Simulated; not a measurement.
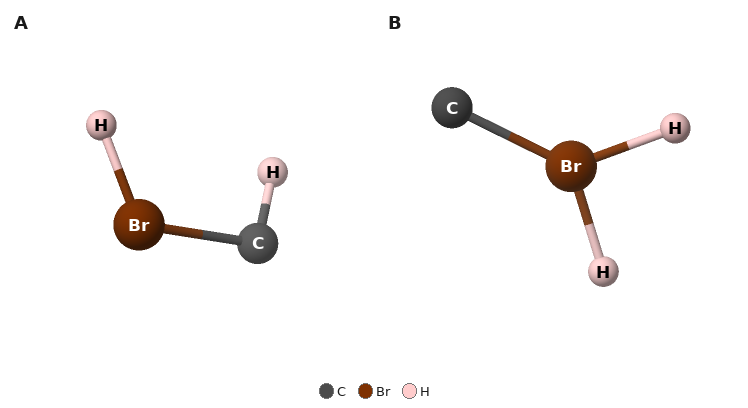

2 stationary structures of one formula. The species has charge +1 and is a spin singlet. Geometries: PBE0-D4/def2-TZVP. Electronic energies: RHF-CCSD(T) (frozen core)/def2-TZVPP, without zero-point energy. No frequency run is at hand to confirm each as a minimum.

Rank them by energy, lowest first.

Answer. A is lowest (Cs); B lies 104.4 kcal/mol above it (C2v).

Timing: two timed runs behind this (CCSD(T)/def2-TZVPP; inputs of 4 atoms) needed 4.1 s of wall time each, on 2 threads of Arm Neoverse V2. The hosts were shared, so the times are rough. The program was a development build.
